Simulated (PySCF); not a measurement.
# One shape, several levels: CH2N2 (methanediimine)

We compute a comparison of 6 runs (BHLYP/def2-TZVP, CAM-B3LYP/def2-TZVP, M06-L/def2-TZVP, PBE0/def2-TZVP, TPSS/def2-TZVP, SCS-MP2/def2-TZVP) of CH2N2 (methanediimine). The job is set up through a Python script.

The calculation is run with PySCF 2.14.0.

1 further run of the same task is left out (set aside as unsound or not needed).

### 1 The structure to begin with

The species is CH2N2 (5 atoms), meant as a singlet with charge 0. SMILES: `N=C=N`. The N1–H4 distance was set to 1.818 Å, away from the relaxed value. At this shape a bond of the SMILES string is far longer than usual.

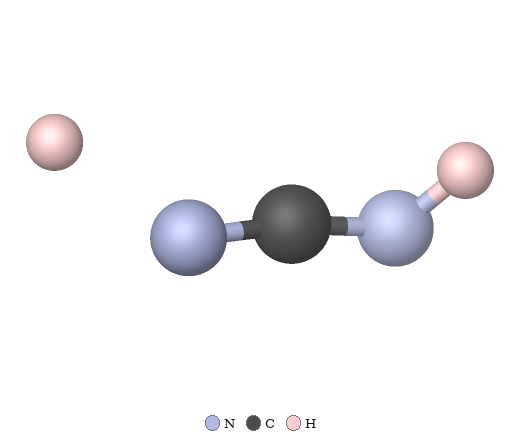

Viewed from a chosen angle; nitrogen light blue, carbon dark grey, hydrogen pink.

### 2 The energy at BHLYP/def2-TZVP (run 1)

Contents of calc.py:

```python
from pyscf import gto, dft

mol = gto.M(
    atom='''
N     -1.487383    -1.611532     0.277261
C      0.808483    -1.502911     0.200405
N      3.086378    -1.703713    -0.043955
H     -3.340922     1.176449    -0.495373
H      4.228548    -1.314543     1.435190
''',
    unit='bohr',
    basis='def2-tzvp',
    max_memory=1860,
    spin=0,
    verbose=3,
)

myscf = dft.RKS(mol)
myscf.xc = 'bhandhlyp'
myscf.grids.level = 5
myscf.conv_tol = 1e-10
myscf.kernel()
if not myscf.converged:
    myscf = myscf.newton().run(myscf.mo_coeff, myscf.mo_occ)

etot = myscf.e_tot
print('E(%s) = %.9f' % ('BHLYP', etot))
```

Started as:

```sh
$ OMP_NUM_THREADS=1 python calc.py
```

The program printed:

```text
converged SCF energy = -148.607106884881
E(BHLYP) = -148.607106885
```

It took 15 s on 1 thread of Arm Neoverse V1, shared host; peak memory 0.52 GiB.

### 3 The energy at CAM-B3LYP/def2-TZVP (run 2)

Contents of job.py:

```python
from pyscf import gto, dft

system = gto.M(
    atom='''
N   -0.787089  -0.852786   0.146720
C    0.427831  -0.795306   0.106050
N    1.633241  -0.901566  -0.023260
H   -1.767940   0.622550  -0.262140
H    2.237651  -0.695626   0.759470
''',
    max_memory=1860,
    charge=0,
    verbose=3,
    basis='def2-tzvp',
    spin=0,
)

mf = dft.RKS(system)
mf.xc = 'cam-b3lyp'
mf.conv_tol = 1e-10
mf.grids.level = 5
mf.kernel()
if not mf.converged:
    mf = mf.newton().run(mf.mo_coeff, mf.mo_occ)

e_final = mf.e_tot
print('E = %.10f Eh' % e_final)
```

Started as:

```sh
$ OMP_NUM_THREADS=1 python job.py
```

The program printed:

```text
converged SCF energy = -148.637141317716
E = -148.6371413177 Eh
```

Wall time 25 s (1 thread of Arm Neoverse V1, shared host); peak memory 0.52 GiB.

Runs 3 to 5 aren't shown in full; the table further down has their settings and results.

### 4 A single-point energy at SCS-MP2/def2-TZVP (run 6)

Contents of calc.py:

```python
from pyscf import gto, mp

mol = gto.M(
    atom='''
N     -0.787089    -0.852786     0.146720
C      0.427831    -0.795306     0.106050
N      1.633241    -0.901566    -0.023260
H     -1.767940     0.622550    -0.262140
H      2.237651    -0.695626     0.759470
''',
    verbose=3,
    spin=0,
    charge=0,
    max_memory=1860,
    basis='def2-tzvp',
)

mf = mol.RHF()
mf.conv_tol = 1e-10
mf.kernel()
if not mf.converged:
    mf = mf.newton().run(mf.mo_coeff, mf.mo_occ)

pt = mp.MP2(mf, frozen=3).run()
etot = mf.e_tot + 1.2 * pt.e_corr_os + pt.e_corr_ss / 3
print('E(%s) = %.9f' % ('SCS-MP2', etot))
```

Started as:

```sh
$ OMP_NUM_THREADS=1 python calc.py
```

The program printed:

```text
converged SCF energy = -147.800125686053
E(RMP2) = -148.369229527757  E_corr = -0.569103841703424
E(SCS-RMP2) = -148.358714347946  E_corr = -0.55858866189296
E(SCS-MP2) = -148.358714348
```

Wall time 3.3 s (1 thread of Arm Neoverse V1, shared host); peak memory 0.27 GiB.

### 5 The series

```
run                level  integration grid  frozen core orbitals  energy (Eh)  dipole moment (D) of the reference  HOMO energy (eV)  LUMO energy (eV)  wall time
  1      BHLYP/def2-TZVP                 5                     –  -148.607107                                2.28             -9.08             -3.03       15 s
  2  CAM-B3LYP/def2-TZVP                 5                     –  -148.637141                                2.27             -9.32             -2.89       25 s
  3      M06-L/def2-TZVP                 5                     –  -148.699092                                2.10             -7.10             -4.56       33 s
  4       PBE0/def2-TZVP                 5                     –  -148.535323                                2.20             -8.09             -3.92       14 s
  5       TPSS/def2-TZVP                 5                     –  -148.745763                                2.09             -7.00             -4.64       34 s
  6    SCS-MP2/def2-TZVP                 –                     3  -148.358714                                2.43            -10.52             -0.61      3.3 s
```

### 6 Summary of results

| quantity | value |
| --- | --- |
| run 6: total energy | -148.35871 Eh |
| run 6: dipole moment (Hartree–Fock density) | 2.43 D |
| run 6: HOMO energy (Hartree–Fock orbitals) | -10.52 eV |
| run 6: LUMO energy (Hartree–Fock orbitals) | -0.61 eV |
| run 6: HOMO–LUMO gap (Hartree–Fock orbitals) | 9.92 eV |
| run 6: correlation energy (3 core orbitals frozen) | -558.6 mEh |

In words: Over runs 1, 2, 3, 4, 5 the dipole moment (its size) runs from 2.09 D (TPSS/def2-TZVP) to 2.28 D (BHLYP/def2-TZVP). Over runs 1, 2, 3, 4, 5 the HOMO–LUMO gap runs from 2.36 eV (TPSS/def2-TZVP) to 6.43 eV (CAM-B3LYP/def2-TZVP). Totals of different functionals can't be ranked against each other. In runs 1, 2, 3, 4, 5, 6 a closed-shell determinant meets a far-stretched bond, which it describes badly. All runs together took 2.1 min, the longest 34 s.
